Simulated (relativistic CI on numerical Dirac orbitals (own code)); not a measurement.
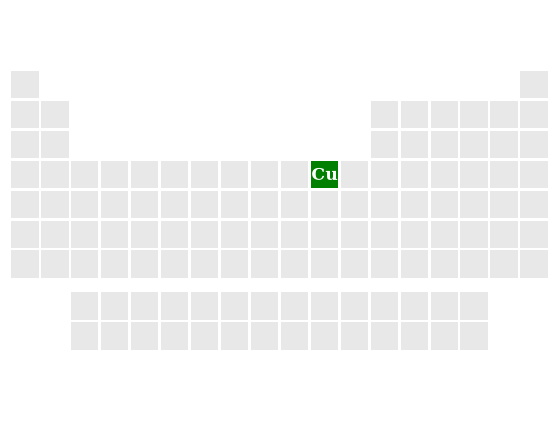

*The place of copper in the periodic table.*

## Run report: Cu⁺, relativistic CI calculation

Cu⁺. Level asked for: Dirac-Coulomb-Breit CI, KLI orbitals optimised for each configuration, model QED (radiative potential, 1s self-energy scaled to tabulated hydrogen-like ionisation energies), numerical settings as typed (relativistic CI on numerical Dirac orbitals, in-house).

**The input**
```
atom Cu  Z=29  charge=1  electrons=28
nucleus A=63  rms_radius_fm=3.8823
hamiltonian dirac-coulomb  breit=on  qed=on  c_scale=1
orbitals kli  potential=per-configuration
slater_scale 1
correlation none
mixing on
grid step=0.0125 r_max=74.5
scf mixing=0.4 start=green max_iterations=2 tolerance=2e-08 node_fill=0.05
configurations
  [Ar] 3d10
  [Ar] 3d9 4s
end
```

Hardware: 1 CPU thread, shared host.

Launched within a batch (the task file carries these settings):
```bash
python <driver script> task.json out
```

The program writes its results to a structured record and prints no log; tables and figures of this report are taken from that record.

**What the run reported**

```
quantity          value
 outcome  not converged
```

**What went wrong**

One thing in this input was made wrong on purpose: iterations. The run did not meet its convergence test, so its last values are not results. To bear in mind: SCF of 1s2 2s2 2p6 3s2 3p6 3d10 did not converge.
